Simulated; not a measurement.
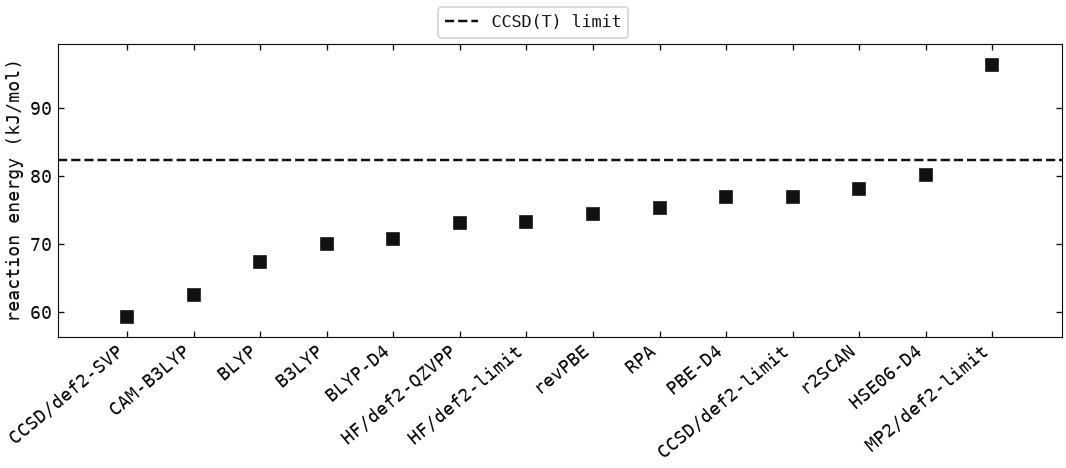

Electronic reaction energy of ZrICl₃ ([Cl][Zr]([Cl])([Cl])[I]) + NH₃ (N) → ZrNH₂Cl₃ ([NH2][Zr]([Cl])([Cl])[Cl]) + HI (I) (SMILES in brackets) at several levels (functionals in def2-TZVPP unless a basis is named), isolated molecules at PBE0-D4 triple-zeta geometries, minima by their frequencies, no zero-point or thermal terms. The line is frozen-core CCSD(T) at the basis limit (MP2 extrapolated from triple and quadruple zeta, plus CCSD(T) less MP2 in a smaller set). RPA holds a correlation term that converges slowly with the basis, so part of the distance to the limit is basis error. No dispersion term is added to CAM-B3LYP, BLYP, B3LYP, revPBE and r2SCAN. The distance of CCSD/def2-SVP to the limit includes basis error. Core potentials past Kr. The limit lies 4.3 kJ/mol from CCSD(T)/def2-TZVPP, so the line itself is uncertain by a part of that.

What do zero-point energy and temperature add?

Answer. Zero-point change −15.1 kJ/mol; at 298.15 K and 1 bar the CCSD(T) limit plus thermal terms gives an enthalpy of reaction of 67.8 and a free energy of 60.4 kJ/mol (harmonic PBE0-D4 modes, ideal gas).

What range do the values span, the line included?

Answer. From 59.3 kJ/mol (CCSD/def2-SVP) to 96.4 kJ/mol (MP2/def2-limit).

Note: outer-core shells are correlated without core-valence functions, which makes the correlated values less sure; spin-orbit coupling is left out, and with I it can shift these values.
